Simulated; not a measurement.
# A field across WSi₂P₄ monolayer

WSi₂P₄ monolayer in a weak electric field along the normal (PBEsol-D3(BJ) in the unnamed code), with the atoms relaxed in the field. The curve is the change of the local field over that of the applied one, averaged over planes and then over 2.5 Å along z; ticks mark the 7 atomic layers.

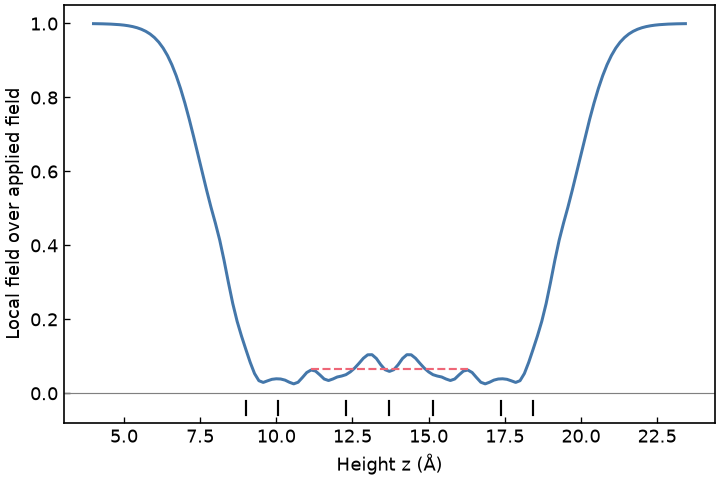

At the edges of the plot the field comes close to the applied one. In the middle it averages 0.06 of the applied field (dashed), whose inverse, about 15, is a rough figure for the permittivity of the interior across the layers, from electrons and atoms together. It isn't uniform: in the inner half of that range it swings between 0.06 and 0.10. Whether such a sheet can be made isn't tested here.

Unless a measurement is named, the values are calculated.

Measured cost of this study's runs, whether or not they are used above (unnamed code, relaxation of atoms, PBEsol-D3(BJ), Si2P4W, 7 atoms, k-mesh 12×12×1, cutoff 420 eV): 2 runs, 22 s each, on 4 threads of Intel Xeon Platinum 8259CL at 2.50GHz (Skylake/Cascade Lake), shared host.
